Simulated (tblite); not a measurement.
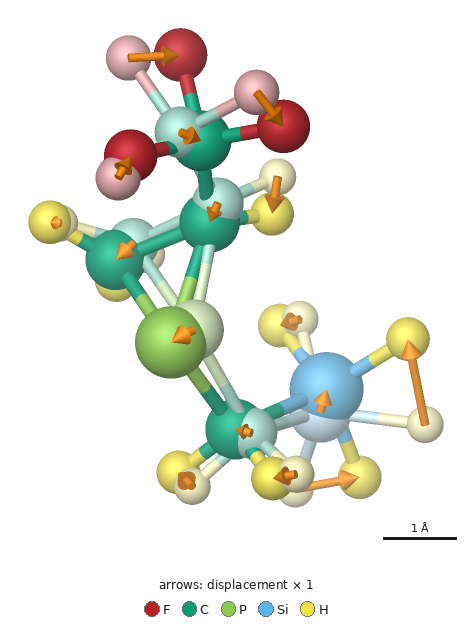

A relaxation of C$_{4}$H$_{8}$F$_{3}$PSi. The starting structure is drawn faded, the final one solid; orange arrows show the displacements, at their true length. The two geometries are superimposed by the best rigid fit.

The picture is a ball-and-stick view, seen from a free direction.

Theory: GFN2-xTB geometry optimisation, gas phase in tblite 0.8.0. 

> Which element moves most?

Hydrogen: up to 1.29 Å, against 0.73 Å for fluorine.

> Describe the change and its energy.

The energy falls by 97.1 kJ/mol in 157 geometry steps. The largest move after the best rigid fit is that of an H atom, 1.29 Å. By element the largest moves are H 1.29 Å, F 0.73 Å, P 0.41 Å, C 0.36 Å, Si 0.34 Å. Near-neighbour distances that change, for instance: C–Si 1.827 → 1.910 Å, C–P 1.812 → 1.857 Å, C–C 1.534 → 1.492 Å, C–H 1.121 → 1.081 Å. Bond angles that change, for instance: C–P–C 126.0° → 103.3°, C–P–C 115.0° → 101.5°, C–C–H 113.3° → 119.2°. Among other motions, torsion angles change about C–Si by about 40°.
